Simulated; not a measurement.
# Simulated STM of Ag(110)-(1x2) missing row

What would an STM show on Ag(110)-(1x2) missing row at several biases?

Main program and level: unnamed code; plane-wave DFT, PBEsol, built-in PAW, in the first sound run; inputs show where later runs differ.

## (1) The structure

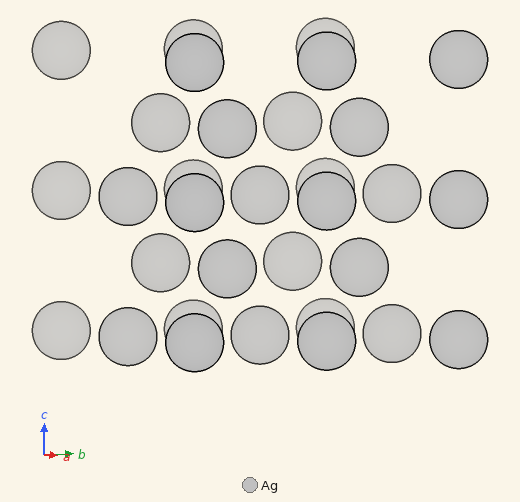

The starting structure, seen from the side, with the c axis up (silver light grey). 1×2×1 cells are drawn. Some periodic images of atoms are drawn too.

The cell holds 9 atoms: 9 Ag. Its edges and angles: a = 8.180 Å, b = 2.892 Å, c = 22.784 Å, α = 90.0°, β = 90.0°, γ = 90.0°. Vacuum lies along c.

## (2) Relaxation

The structure is relaxed first, because levels and dipoles at a surface follow the positions of the outer atoms.

input.yaml

```yaml
crystal:
  lattice:
    - [8.18, 0.0, 0.0]
    - [0.0, 2.8920667351, 0.0]
    - [0.0, 0.0, 22.7841334701]
  atoms:
    - { symbol: Ag, position: [0.0, 0.0, 0.3730666348] }
    - { symbol: Ag, position: [0.5, 0.0, 0.3730666348] }
    - { symbol: Ag, position: [0.25, 0.5, 0.4365333174] }
    - { symbol: Ag, position: [0.75, 0.5, 0.4365333174] }
    - { symbol: Ag, position: [0.0, 0.0, 0.5] }
    - { symbol: Ag, position: [0.5, 0.0, 0.5] }
    - { symbol: Ag, position: [0.25, 0.5, 0.5634666826] }
    - { symbol: Ag, position: [0.75, 0.5, 0.5634666826] }
    - { symbol: Ag, position: [0.0, 0.0, 0.6269333652] }
kpoints:
  mp_grid: { grid: [4, 10, 1] }
hamiltonian:
  xc: pbesol
scf:
  occupations: { method: fermi_dirac, width: 0.1 }
  convergence: { dr2_threshold: 1.0e-08 }
efield:
  axis: 3
  dipole_correction: true
  ramp_position: 0.97
  ramp_width: 0.06
relax:
  f_tol: 0.015
  max_steps: 90
  constraints: [{ sites: [0, 1, 2, 3] }]
output:
  write_potential: true
  write_density: true
  volumetric_format: npy
```

Command:

```
> dft run input.yaml --threads 4 --pin off --max-ram 6144MiB --backend cpu --events-out ev --progress --plain --runs-dir out
```

Numbers of over 12 decimals in the logs are rounded to 6 here.

Log:

```text
Engine: dft, aarch64-unknown-linux-gnu
Pseudopotentials: kind: paw
Pseudopotential: Ag, paw, valence charge 19, recommended cutoff 420 eV (normal), Ag.paw
Functional definition: PBEsol
  exchange = pbesol_x
  correlation = pbesol_c
Crystal: 9 atoms, lattice volume = 539.007 Å³
Basis set: ecut = 420 eV, 10515 PW (Γ), exchange–correlation on 120×40×320 points (8 copies of the dense FFT grid, shifted against one another)
Bands: 103, of which v1, the nominal top of the filled ones, is band 86 counted from 1 (85 counted from 0)
Symmetry: 4 space group operations
Space group: Pmm2 (ITA 25), of the structure as read, at distance tolerance 8.1e-5 Å
k-points: 18 of 40
Non-local potential: Ag, projectors of the file, l = 0: 3, l = 1: 2, l = 2: 2, l = 3: 1
PAW form: soft (Blöchl's): semilocal exchange-correlation on the pseudo side does not see the compensation charge
PAW frozen core: Ag, regenerated for the run's functional, and the local potential with it (the file was generated under x = pbe(κ = 0.804, μ = 0.219515), c = pbe(β = 0.066725))
PAW one-centre angular grid: Ag, 590 points (default); XC on 64 Gauss nodes
Initial density: superposition of atomic densities (neutral atoms: chi_scale 0, normalization atom), corrected by the library's trained network
Initial wavefunctions: pseudopotential atomic-orbital guess
Functional: x = pbesol(κ = 0.804, μ = 0.123457), c = pbesol(β = 0.046)
SCF iter   1: F=—  HF=-67696.579911 eV  |F-HF|=—  |Δ(HF+E_count)|=         —  Δρ=4.61e-3  dr2=1.25e-1  ethr=1.77e-3  p=-0.017 e·Å  D=-5.69e-3 V/Å  ΔV_dip=0.13 eV  dr2_dipole=5.86e-4  V_vac-E_F(+/−)=4.32/4.19 eV  ⟨swp⟩=8.3  Hψ=7936  notcnv=0  defer=54
efield: sawtooth ramp at fractional position 0.9700 (set: `efield.ramp_position`, or a place that a band, a saddle search or an elastic batch's reference lends), width 0.0600; the density the first Hamiltonian is built on has a dipole p = -0.017 e·Å; the dipole correction subtracts the counter field D = -5.69e-3 V/Å, which shifts the + side's vacuum level by +0.13 eV against the − side's; the planar-averaged density in the ramp window peaks in size at 5.0e-6 e/Å³
preconditioner: auto → LDOS  [metal: Δε(μ)=0.033 eV  Ē_g=8.495 eV  σ=0.100 eV  W_gap=0.08  n_scr=78 (ndim 8)  ℏωp=15.9 eV  f_vac=0.649  D(μ)=3.53/eV (n_scr^D=16)  β→1.0]
SCF iter   2: F=—  HF=-67696.609400 eV  |F-HF|=—  |Δ(HF+E_count)|=   2.95e-2  Δρ=6.63e-3  dr2=1.86e-1  ethr=7.30e-5  p=-0.017 e·Å  D=-5.76e-3 V/Å  ΔV_dip=0.13 eV  dr2_dipole=2.68e-5  V_vac-E_F(+/−)=4.44/4.31 eV  ⟨swp⟩=2.3  Hψ=3904  notcnv=0  defer=110
SCF iter   3: F=—  HF=-67696.556564 eV  |F-HF|=—  |Δ(HF+E_count)|=   5.28e-2  Δρ=8.24e-4  dr2=3.14e-3  ethr=7.30e-5  p=-0.017 e·Å  D=-5.74e-3 V/Å  ΔV_dip=0.13 eV  dr2_dipole=7.13e-6  V_vac-E_F(+/−)=4.40/4.27 eV  ⟨swp⟩=2.3  Hψ=3360  notcnv=0  defer=110
SCF iter   4: F=—  HF=-67696.555577 eV  |F-HF|=—  |Δ(HF+E_count)|=   9.88e-4  Δρ=1.42e-4  dr2=1.36e-4  ethr=1.84e-6  p=-0.017 e·Å  D=-5.60e-3 V/Å  ΔV_dip=0.13 eV  dr2_dipole=6.25e-7  V_vac-E_F(+/−)=4.40/4.27 eV  ⟨swp⟩=3.3  Hψ=3447  notcnv=0  defer=110
SCF iter   5: F=—  HF=-67696.555541 eV  |F-HF|=—  |Δ(HF+E_count)|=   3.52e-5  Δρ=4.64e-5  dr2=1.01e-5  ethr=7.95e-8  p=-0.017 e·Å  D=-5.54e-3 V/Å  ΔV_dip=0.13 eV  dr2_dipole=3.61e-8  V_vac-E_F(+/−)=4.40/4.27 eV  ⟨swp⟩=2.1  Hψ=2990  notcnv=0  defer=110
SCF iter   6: F=—  HF=-67696.555328 eV  |F-HF|=—  |Δ(HF+E_count)|=   2.13e-4  Δρ=1.81e-5  dr2=1.62e-6  ethr=5.89e-9  p=-0.017 e·Å  D=-5.55e-3 V/Å  ΔV_dip=0.13 eV  dr2_dipole=5.45e-9  V_vac-E_F(+/−)=4.40/4.27 eV  ⟨swp⟩=2.4  Hψ=3210  notcnv=0  defer=110
SCF iter   7: F=—  HF=-67696.555328 eV  |F-HF|=—  |Δ(HF+E_count)|=   7.03e-8  Δρ=3.09e-6  dr2=6.85e-8  ethr=9.50e-10  p=-0.016 e·Å  D=-5.53e-3 V/Å  ΔV_dip=0.13 eV  dr2_dipole=2.31e-11  V_vac-E_F(+/−)=4.40/4.27 eV  ⟨swp⟩=2.0  Hψ=3139  notcnv=0  defer=110
SCF iter   8: F=—  HF=-67696.555328 eV  |F-HF|=—  |Δ(HF+E_count)|=   8.81e-8  Δρ=1.52e-6  dr2=1.38e-8  ethr=5.85e-12  p=-0.016 e·Å  D=-5.53e-3 V/Å  ΔV_dip=0.13 eV  dr2_dipole=2.42e-11  V_vac-E_F(+/−)=4.40/4.27 eV  ⟨swp⟩=9.2  Hψ=11609  notcnv=0
SCF iter   9: F=-67696.555328 eV  HF=-67696.555328 eV  |F-HF|=3.73e-9  |Δ(HF+E_count)|=   1.91e-8  Δρ=5.48e-7  dr2=1.97e-9  ethr=5.85e-12  p=-0.016 e·Å  D=-5.53e-3 V/Å  ΔV_dip=0.13 eV  dr2_dipole=8.88e-11  V_vac-E_F(+/−)=4.40/4.27 eV  ⟨swp⟩=8.1  Hψ=10774  notcnv=0
SCF 1 converged in 9 iterations: F = -67696.555328 eV  dr2 = 1.97e-9
  greatest PAW one-centre occupation: 1.001 electrons in one spin orbital (limit 2), on the Ag atom at site 5 (counted from 0), in its partial waves of l = 0
relax step   1: F+E_penalty+E_count = -67696.55532849 eV  Δ(F+E_penalty+E_count) = +0.000e0 eV  max|allowed force component| = 5.094e-1 eV/Å  Δτ_max = 0.0000 Å  (9 SCF iters, accepted)
Initial density: handed on by an earlier stage of this run
Initial wavefunctions: those handed on with the density
iter 1 solved again at ethr=3.86e-5 eV; its pass at ethr=3.10e-3 eV (dr2=6.60e-2 eV) is discarded
SCF iter   1: F=—  HF=-67696.636313 eV  |F-HF|=—  |Δ(HF+E_count)|=         —  Δρ=3.11e-3  dr2=5.72e-2  ethr=3.86e-5  p=-0.016 e·Å  D=-5.53e-3 V/Å  ΔV_dip=0.13 eV  dr2_dipole=4.62e-4  V_vac-E_F(+/−)=4.40/4.27 eV  ⟨swp⟩=2.0  Hψ=7249  notcnv=0  defer=100
efield: sawtooth ramp at fractional position 0.9700 (set: `efield.ramp_position`, or a place that a band, a saddle search or an elastic batch's reference lends), width 0.0600; the density the first Hamiltonian is built on has a dipole p = -0.016 e·Å; the dipole correction subtracts the counter field D = -5.53e-3 V/Å, which shifts the + side's vacuum level by +0.13 eV against the − side's; the planar-averaged density in the ramp window peaks in size at 6.5e-7 e/Å³
preconditioner: auto → LDOS  [metal: Δε(μ)=0.027 eV  Ē_g=8.645 eV  σ=0.100 eV  W_gap=0.07  n_scr=78 (ndim 8)  ℏωp=15.9 eV  f_vac=0.654  D(μ)=3.59/eV (n_scr^D=16)  β→1.0]
SCF iter   2: F=—  HF=-67696.638145 eV  |F-HF|=—  |Δ(HF+E_count)|=   1.83e-3  Δρ=3.46e-3  dr2=7.34e-2  ethr=3.35e-5  p=-0.027 e·Å  D=-9.15e-3 V/Å  ΔV_dip=0.21 eV  dr2_dipole=3.53e-3  V_vac-E_F(+/−)=4.50/4.29 eV  ⟨swp⟩=2.3  Hψ=3415  notcnv=0  defer=100
SCF iter   3: F=—  HF=-67696.618897 eV  |F-HF|=—  |Δ(HF+E_count)|=   1.92e-2  Δρ=5.00e-4  dr2=2.39e-3  ethr=3.35e-5  p=-0.018 e·Å  D=-6.19e-3 V/Å  ΔV_dip=0.14 eV  dr2_dipole=3.41e-4  V_vac-E_F(+/−)=4.43/4.28 eV  ⟨swp⟩=2.0  Hψ=3322  notcnv=0  defer=100
SCF iter   4: F=—  HF=-67696.618727 eV  |F-HF|=—  |Δ(HF+E_count)|=   1.70e-4  Δρ=3.02e-4  dr2=4.13e-4  ethr=1.40e-6  p=-0.018 e·Å  D=-5.91e-3 V/Å  ΔV_dip=0.13 eV  dr2_dipole=9.60e-6  V_vac-E_F(+/−)=4.42/4.29 eV  ⟨swp⟩=2.0  Hψ=3173  notcnv=0  defer=100
SCF iter   5: F=—  HF=-67696.618645 eV  |F-HF|=—  |Δ(HF+E_count)|=   8.13e-5  Δρ=3.82e-5  dr2=1.37e-5  ethr=2.41e-7  p=-0.017 e·Å  D=-5.81e-3 V/Å  ΔV_dip=0.13 eV  dr2_dipole=2.24e-6  V_vac-E_F(+/−)=4.42/4.29 eV  ⟨swp⟩=2.2  Hψ=3230  notcnv=0  defer=100
SCF iter   6: F=—  HF=-67696.618418 eV  |F-HF|=—  |Δ(HF+E_count)|=   2.27e-4  Δρ=1.59e-5  dr2=2.03e-6  ethr=8.02e-9  p=-0.017 e·Å  D=-5.79e-3 V/Å  ΔV_dip=0.13 eV  dr2_dipole=6.14e-8  V_vac-E_F(+/−)=4.42/4.29 eV  ⟨swp⟩=2.3  Hψ=2801  notcnv=0  defer=102
SCF iter   7: F=—  HF=-67696.618419 eV  |F-HF|=—  |Δ(HF+E_count)|=   5.24e-7  Δρ=4.70e-6  dr2=1.10e-7  ethr=1.19e-9  p=-0.017 e·Å  D=-5.80e-3 V/Å  ΔV_dip=0.13 eV  dr2_dipole=3.88e-9  V_vac-E_F(+/−)=4.42/4.29 eV  ⟨swp⟩=2.0  Hψ=2638  notcnv=0  defer=102
SCF iter   8: F=—  HF=-67696.618419 eV  |F-HF|=—  |Δ(HF+E_count)|=   1.56e-7  Δρ=1.79e-6  dr2=1.58e-8  ethr=6.45e-11  p=-0.017 e·Å  D=-5.80e-3 V/Å  ΔV_dip=0.13 eV  dr2_dipole=1.12e-12  V_vac-E_F(+/−)=4.42/4.29 eV  ⟨swp⟩=2.1  Hψ=2987  notcnv=0  defer=102
SCF iter   9: F=-67696.618419 eV  HF=-67696.618419 eV  |F-HF|=1.10e-8  |Δ(HF+E_count)|=   4.27e-8  Δρ=5.63e-7  dr2=1.37e-9  ethr=5.85e-12  p=-0.017 e·Å  D=-5.80e-3 V/Å  ΔV_dip=0.13 eV  dr2_dipole=2.10e-12  V_vac-E_F(+/−)=4.42/4.29 eV  ⟨swp⟩=8.6  Hψ=10967  notcnv=0
SCF 2 converged in 9 iterations: F = -67696.618419 eV  dr2 = 1.37e-9
relax step   2: F+E_penalty+E_count = -67696.61841916 eV  Δ(F+E_penalty+E_count) = -6.309e-2 eV  max|allowed force component| = 1.563e-1 eV/Å  Δτ_max = 0.1948 Å  (9 SCF iters, accepted)
SCF iter   1: F=—  HF=-67696.622081 eV  |F-HF|=—  |Δ(HF+E_count)|=         —  Δρ=5.50e-4  dr2=1.84e-3  ethr=1.10e-5  p=-0.017 e·Å  D=-5.80e-3 V/Å  ΔV_dip=0.13 eV  dr2_dipole=1.78e-4  V_vac-E_F(+/−)=4.42/4.29 eV  ⟨swp⟩=3.1  Hψ=4698  notcnv=0  defer=114
efield: sawtooth ramp at fractional position 0.9700 (set: `efield.ramp_position`, or a place that a band, a saddle search or an elastic batch's reference lends), width 0.0600; the density the first Hamiltonian is built on has a dipole p = -0.017 e·Å; the dipole correction subtracts the counter field D = -5.80e-3 V/Å, which shifts the + side's vacuum level by +0.13 eV against the − side's; the planar-averaged density in the ramp window peaks in size at 5.1e-7 e/Å³
preconditioner: auto → LDOS  [metal: Δε(μ)=0.034 eV  Ē_g=8.650 eV  σ=0.100 eV  W_gap=0.08  n_scr=78 (ndim 8)  ℏωp=15.9 eV  f_vac=0.655  D(μ)=3.59/eV (n_scr^D=16)  β→1.0]
SCF iter   2: F=—  HF=-67696.621922 eV  |F-HF|=—  |Δ(HF+E_count)|=   1.59e-4  Δρ=4.79e-4  dr2=1.45e-3  ethr=1.08e-6  p=-0.020 e·Å  D=-6.79e-3 V/Å  ΔV_dip=0.15 eV  dr2_dipole=7.87e-5  V_vac-E_F(+/−)=4.44/4.29 eV  ⟨swp⟩=2.3  Hψ=3686  notcnv=0  defer=114
SCF iter   3: F=—  HF=-67696.621506 eV  |F-HF|=—  |Δ(HF+E_count)|=   4.15e-4  Δρ=8.79e-5  dr2=4.09e-5  ethr=8.48e-7  p=-0.019 e·Å  D=-6.37e-3 V/Å  ΔV_dip=0.15 eV  dr2_dipole=2.93e-7  V_vac-E_F(+/−)=4.43/4.29 eV  ⟨swp⟩=2.0  Hψ=3021  notcnv=0  defer=114
SCF iter   4: F=—  HF=-67696.621506 eV  |F-HF|=—  |Δ(HF+E_count)|=   3.09e-8  Δρ=5.00e-5  dr2=1.12e-5  ethr=2.39e-8  p=-0.019 e·Å  D=-6.44e-3 V/Å  ΔV_dip=0.15 eV  dr2_dipole=9.27e-8  V_vac-E_F(+/−)=4.43/4.29 eV  ⟨swp⟩=2.9  Hψ=3485  notcnv=0  defer=114
SCF iter   5: F=—  HF=-67696.621264 eV  |F-HF|=—  |Δ(HF+E_count)|=   2.42e-4  Δρ=1.36e-5  dr2=8.98e-7  ethr=6.54e-9  p=-0.019 e·Å  D=-6.45e-3 V/Å  ΔV_dip=0.15 eV  dr2_dipole=1.20e-8  V_vac-E_F(+/−)=4.43/4.29 eV  ⟨swp⟩=2.0  Hψ=3154  notcnv=0  defer=114
SCF iter   6: F=—  HF=-67696.621264 eV  |F-HF|=—  |Δ(HF+E_count)|=   1.89e-8  Δρ=4.39e-6  dr2=1.03e-7  ethr=5.25e-10  p=-0.019 e·Å  D=-6.46e-3 V/Å  ΔV_dip=0.15 eV  dr2_dipole=4.56e-12  V_vac-E_F(+/−)=4.43/4.29 eV  ⟨swp⟩=2.0  Hψ=3199  notcnv=0  defer=114
SCF iter   7: F=-67696.621264 eV  HF=-67696.621264 eV  |F-HF|=7.47e-9  |Δ(HF+E_count)|=   1.51e-8  Δρ=1.06e-6  dr2=5.23e-9  ethr=5.85e-12  p=-0.019 e·Å  D=-6.47e-3 V/Å  ΔV_dip=0.15 eV  dr2_dipole=9.04e-12  V_vac-E_F(+/−)=4.43/4.29 eV  ⟨swp⟩=7.2  Hψ=12483  notcnv=0
SCF 3 converged in 7 iterations: F = -67696.621264 eV  dr2 = 5.23e-9
relax step   3: F+E_penalty+E_count = -67696.62126396 eV  Δ(F+E_penalty+E_count) = -2.845e-3 eV  max|allowed force component| = 1.192e-2 eV/Å  Δτ_max = 0.0275 Å  (7 SCF iters, accepted)
NSCF: frozen V_eff on 18 k-points
the search or the solves at the SCF's close seem to have found levels that the self-consistency loop had missed (the run counts 1). By its estimate they hold under 1e-12 electrons; where the run keeps them, the occupations were computed again with them
WARN: The output density's exchange-correlation potential varies sharply where the density is thin. Do not read a vacuum level from v_tot or v_xc, or from such a field of the output density. On a cell that repeats whose density bears no net charge and no dipole along the vacuum's axis use v_es (v_loc + v_h of the components); under efield.dipole_correction with no amplitude use v_es + v_field, which holds any externa [...]
SCF converged after 7 iterations
Free energy (F): -67696.621264 eV
Harris-Foulkes:  -67696.621264 eV  (|F-HF|=7.47e-9)
Internal energy: -67696.508952 eV  (E = F + TS)
E sigma→0 (E₀):  -67696.565108 eV
Entropy (-TS):   -0.112312 eV (-12.479 meV/atom)
Fermi energy:    1.788911 eV
Dipole field:    D = -0.006464 V/Å  (p = -0.019256 e·Å, saw-weighted, corrected)
Work function:   Φ+ = 4.4328 eV   Φ− = 4.2855 eV
Levels:          The Fermi level and band energies are counted from a zero that moves with the ramp; work functions are not
--- Per-component energies (eV) ---
  E_band       = -4731.151857
  E_kinetic    = 4743.865554
  E_local      = -239835.948041  (includes V_loc(G=0)·N_el)
  E_nonlocal   = 747.231646
  E_hartree    = 117711.616117
  E_xc         = -1645.917947
  E_vxc        = -2099.392860  (∫ρ·V_xc dr)
  E_paw        = -34516.033132  (= ΣΔE_a)
  E_vpaw       = -3709.742128  (= ΣTr[D̂ρ^β])
  E_aug_tail   = 0.002678  (compensation charges beyond the density's cutoff)
  E_efield     = 0.000062  (sawtooth field / dipole correction)
  E_vefield    = -0.402860  (∫n·V_field dr)
  E_ewald      = 85095.769459
  E_core_change = 2.904651  (= ΣΔE_core)
  E_smearing   = -0.112312  (= −TS)
  E_closure    = -0.000000  (closes the sum)
  Σ components = -67696.621264   (vs F -67696.621264, Δ=0.00e0)
--- Forces (eV/Å), atoms counted from 1 ---
  atom   1  Ag     0.00000000     0.00000000     0.36510342
  atom   2  Ag     0.00000000     0.00000000     0.47865139
  atom   3  Ag     0.10718069    -0.00000000    -0.42160669
  atom   4  Ag    -0.10718069    -0.00000000    -0.42160669
  atom   5  Ag     0.00000000    -0.00000000    -0.00627989
  atom   6  Ag     0.00000000    -0.00000000    -0.00943354
  atom   7  Ag    -0.00115081    -0.00000000     0.01191829
  atom   8  Ag     0.00115081     0.00000000     0.01191829
  atom   9  Ag     0.00000000    -0.00000000    -0.00865750
  max |Σ_I F_I| component: 7.08e-6 eV/Å
--- Band table (eV; the first three rows and the last of 18) ---
  k-point 0: bands = [... 82 lower, -1.0340, -0.9977, -0.8810, 0.0849, 0.8992, 1.1782, 2.4756, 2.7601, ... 13 higher]
  k-point 1: bands = [... 82 lower, -1.0228, -0.6749, -0.6336, 0.3780, 1.2279, 1.4487, 2.9080, 2.9615, ... 13 higher]
  k-point 2: bands = [... 82 lower, -0.9745, -0.0919, -0.0260, 0.9712, 1.9551, 2.1154, 3.5215, 3.9581, ... 13 higher]
  k-point 17: bands = [... 82 lower, 1.9211, 2.0015, 2.0550, 3.4581, 3.5199, 3.8944, 4.0287, 4.9149, ... 13 higher]
--- Relaxed structure (3 steps of the walk, 3 accepted, 0 SCFs on fresh bases) ---
  F+E_penalty+E_count = -67696.62126396 eV   max|allowed force component| = 1.192e-2 eV/Å
  atoms:
    - { symbol: Ag, position: [0.0, 0.0, 0.373067] }
    - { symbol: Ag, position: [0.5, 0.0, 0.373067] }
    - { symbol: Ag, position: [0.25, 0.500000, 0.4365333174] }
    - { symbol: Ag, position: [0.75, 0.500000, 0.4365333174] }
    - { symbol: Ag, position: [0.0, -1.4638301751536775e-18, 0.496653] }
    - { symbol: Ag, position: [0.5, 6.713870739220004e-19, 0.501535] }
    - { symbol: Ag, position: [0.250805, 0.500000, 0.560611] }
    - { symbol: Ag, position: [0.749195, 0.500000, 0.560611] }
    - { symbol: Ag, position: [0.0, -4.17429491769086e-18, 0.617388] }
```

The job ended after 82 s (4 threads of Arm Neoverse V2, shared host; peak memory 1.7 GiB; 5.4 min of CPU time).

Step by step:

```csv
step,energy less that of the first step (eV),largest force component (eV/Å)
1,0.0000,0.5094
2,-0.0631,0.1563
3,-0.0659,0.0119
```

Forces are held to the 4 operations that the run works with; a distortion that breaks them can't arise in this run.

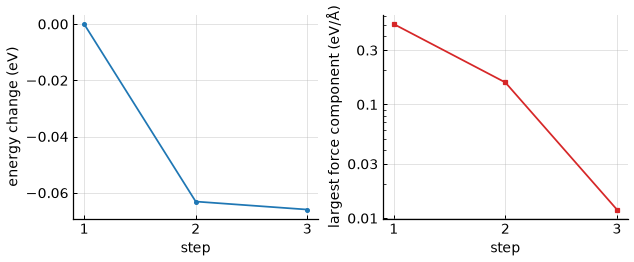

Energy and largest force along the relaxation.

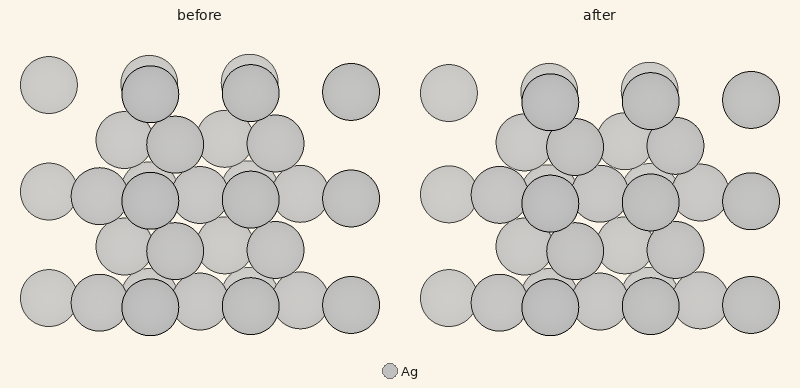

Before and after, at one scale.

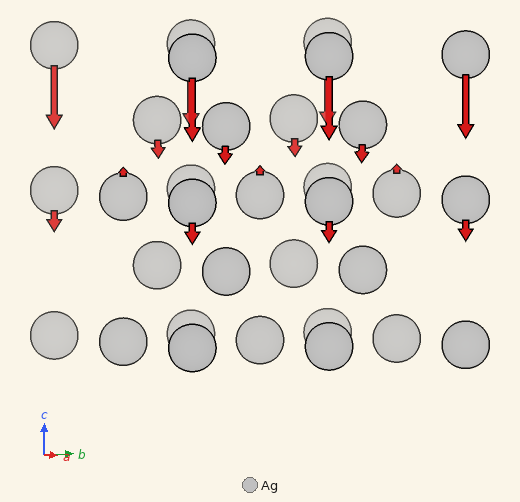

Displacements in the relaxation, exaggerated; the longest in the cell stands for 0.22 Å. 1×2×1 cells are drawn. Some periodic images of atoms are drawn too.

The atoms that moved most (Å):

```csv
atom,dx,dy,dz,length
Ag9,0.000,0.000,-0.217,0.217
Ag5,0.000,0.000,-0.076,0.076
Ag7,0.007,0.000,-0.065,0.065
Ag8,-0.007,0.000,-0.065,0.065
Ag6,0.000,0.000,0.035,0.035
```

Numbers from this step:

- energy at zero smearing: -67696.5651 eV
- work function, upper face: 4.433 eV
- work function, lower face: 4.286 eV
- dipole along the normal: -0.01926 e·Å
- step between the vacuum levels: 0.1473 eV

The relaxation took 3 steps and lowered the energy by 0.066 eV; the largest force on the free atoms ends at 0.012 eV/Å.

The work function of the upper face is 4.43 eV.

(Part 1 of 3 ends here.)

[Logs are printed without paths, hosts, clocks, repeated set-up lines and the standing remarks that a program may print on its own settings, such as how far it seeks lower states.]

[Hosts, paths, dates, database ids (printed as entryN), source tags and the programs' standing remarks are cut or masked in the printed files.]
